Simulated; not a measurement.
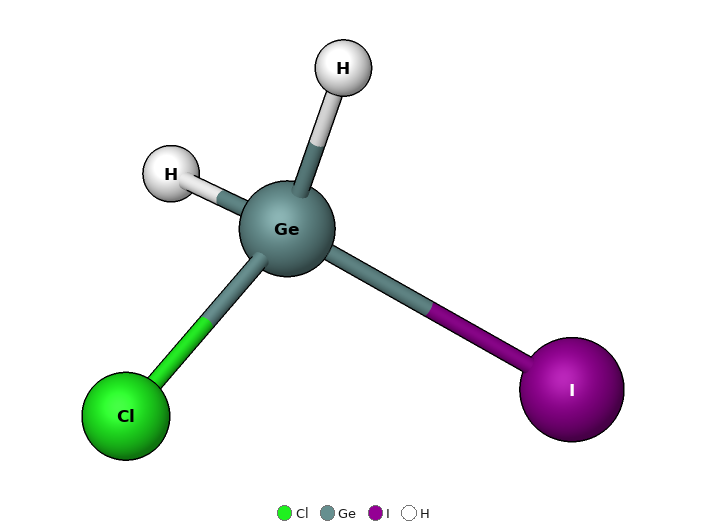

Harmonic vibrations computed with RKS PBE0-D4/def2-TZVP, core potentials on I at a stationary point of the same level.

**Minimum or transition state?**

A minimum: no imaginary frequency, and the lowest mode lies at 111 cm⁻¹.

**List the wavenumbers.**

9 modes: 111, 258, 429, 476, 634, 752, 846, 2179, 2195 cm⁻¹.

The PBE0-D4/def2-TZVP vibrational analysis behind this (5 atoms in its input) took 47 s of wall time on 2 threads of AMD EPYC 7R13. The host was shared with other jobs. The program was a development build.
